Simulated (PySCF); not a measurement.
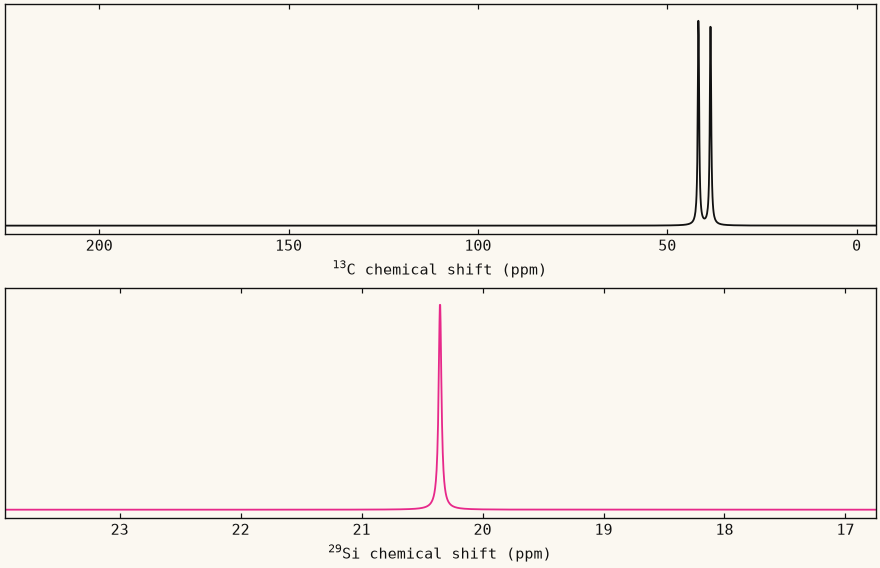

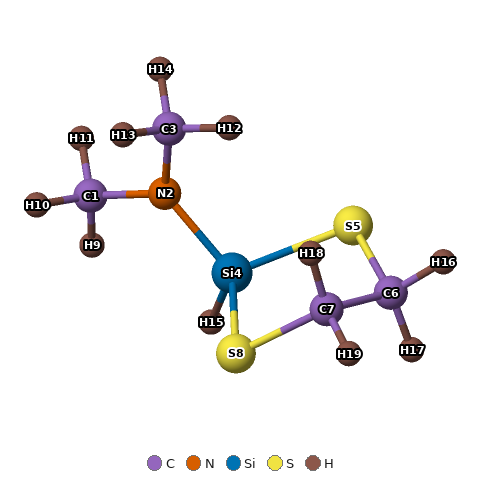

Spectrum and numbered structure of C₄H₁₁NS₂Si, SMILES CN(C)[SiH]1SCCS1. GIAO shifts, PBE0/pcSseg-1 (IEF-PCM acetonitrile) with PySCF, at a PBE0-D3(BJ)/def2-SVP geometry (no frequency check), against TMS for ¹³C and TMS for ²⁹Si computed at the same level. fully decoupled, line heights follow the number of nuclei, widths are arbitrary (no quadrupolar broadening); values of one conformer, averaged over nuclei that symmetry, rotation about single bonds, ring flips or inversion at nitrogen exchange, these motions taken as fast; other conformers aren't averaged in.

Which atoms give which ¹³C line?

Answer.
| δ (ppm) | nuclei | atoms |
| --- | --- | --- |
| 41.8 | 2 | C6, C7 |
| 38.6 | 2 | C1, C3 |

Where does the ²⁹Si line lie?

Answer. At 20.4 ppm (Si4).

The PBE0/pcSseg-1 NMR shielding run behind this (19 atoms in its input) needed 78 s on one thread of Arm Neoverse N1, with a peak memory of 1.2 GiB. The host was shared with other jobs, which can slow a run.
